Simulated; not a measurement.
**CH$_{7}$FN$_{2}$OSi: density, localisation and related maps**

Input file:

```
crystal:
  periodic: [false, false, false]
  atoms:
    - { symbol: Si, position_ang: [0.0, 0.0, 0.0] }
    - { symbol: O, position_ang: [0.0, 0.0, 1.68] }
    - { symbol: C, position_ang: [-1.1112, -0.3437, 2.4945] }
    - { symbol: H, position_ang: [-1.814, -0.9775, 1.9143] }
    - { symbol: H, position_ang: [-0.7584, -0.9037, 3.3856] }
    - { symbol: H, position_ang: [-1.6313, 0.5809, 2.8212] }
    - { symbol: "N", position_ang: [1.7163, 0.0, -0.6061] }
    - { symbol: H, position_ang: [2.2145, -0.918, -0.7868] }
    - { symbol: H, position_ang: [2.2175, 0.918, -0.7783] }
    - { symbol: "N", position_ang: [-0.8572, 1.4851, -0.6061] }
    - { symbol: H, position_ang: [-1.8773, 1.43, -0.8888] }
    - { symbol: H, position_ang: [-0.3367, 2.4058, -0.6766] }
    - { symbol: F, position_ang: [-0.7489, -1.2974, -0.5295] }
basis:
  gaussian: { orbitals: "6-31G" }
hamiltonian:
  xc: b3lyp
  dispersion: d4
relax:
  f_tol: 0.02
  max_steps: 40
output:
  orbitals: {}
```

Run with:

```sh
dft run input.yaml --threads 2 --pin off --max-ram 3072MiB --backend cpu --events-out ev --progress --plain --runs-dir out
```

The fields are those of the relaxed geometry.

These are results of an electronic-structure code, RKS B3LYP-D4/6-31G, not measurements.

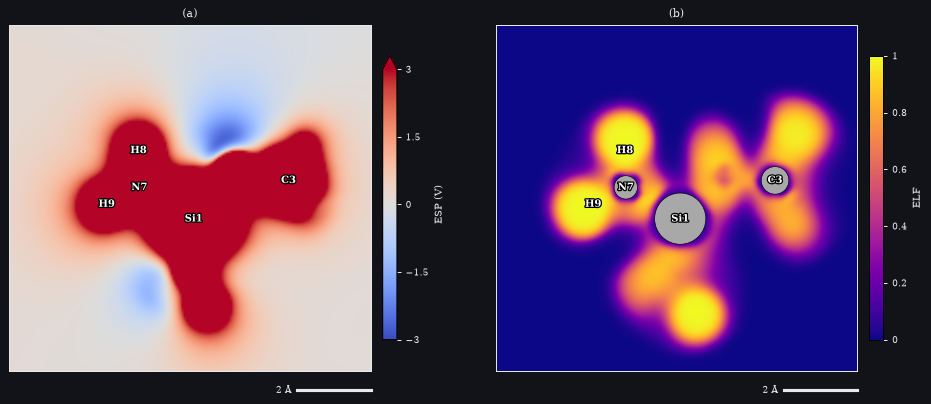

Figure 1. (a) molecular electrostatic potential; (b) electron localisation function on the plane of atoms H8, N7 and H9. Grey discs cover the atomic cores in the ELF map.

Interpret the plot.

- Atoms in the plane: Si, C, N and H.
- Si–N (1.72 Å): the ELF peaks at about 0.90 between the atoms (a polar covalent bond).
- N–H (1.01 Å): the ELF climbs to about 1 towards the hydrogen, as it does in any bond to H (an ordinary covalent bond to hydrogen).
- The ELF also peaks beside N10 and O2, away from the bonds: lone-pair regions.
- In this plane, outside the dense part of the molecule, the potential is most negative (−2.6 V) near O2, which lies off the plane.

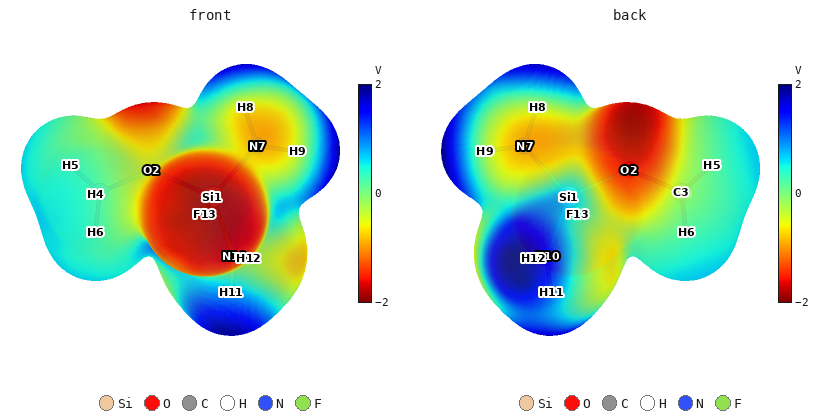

Figure 2. The molecular electrostatic potential painted on the density surface at 0.002 e/bohr³, seen from the front and from behind; red is negative and blue positive.

Which sites attract a positive test charge, and which a negative one?

A positive charge is drawn to the negative regions and a negative charge to the positive ones. The most negative region (about −1.9 V) lies over O2 and F13, the most positive (about +1.9 V) over H9, H11 and H12.

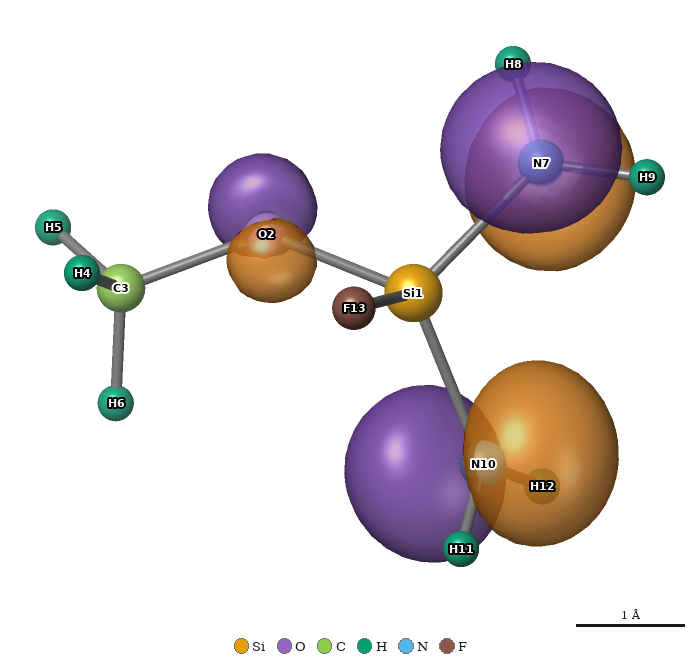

Figure 3. The HOMO−1 at ±0.15 Å⁻³ᐟ² (orange and purple are the two phases), seen across its widest extent.

Where does this orbital lie, and at what energy?

It lies mainly on N10 (about 40 %), N7 (about 35 %) and O2 (about 5 %); largely a combination of lone pairs on N10, N7 and O2. Its energy is −7.20 eV.

The B3LYP-D4/6-31G relaxation behind this (13 atoms in its input) took 2.3 min of wall time on 2 threads of Intel Xeon at 2.5 GHz (Skylake/Cascade Lake), with a peak memory of 0.21 GiB. The host was shared with other jobs. The program was a development build.
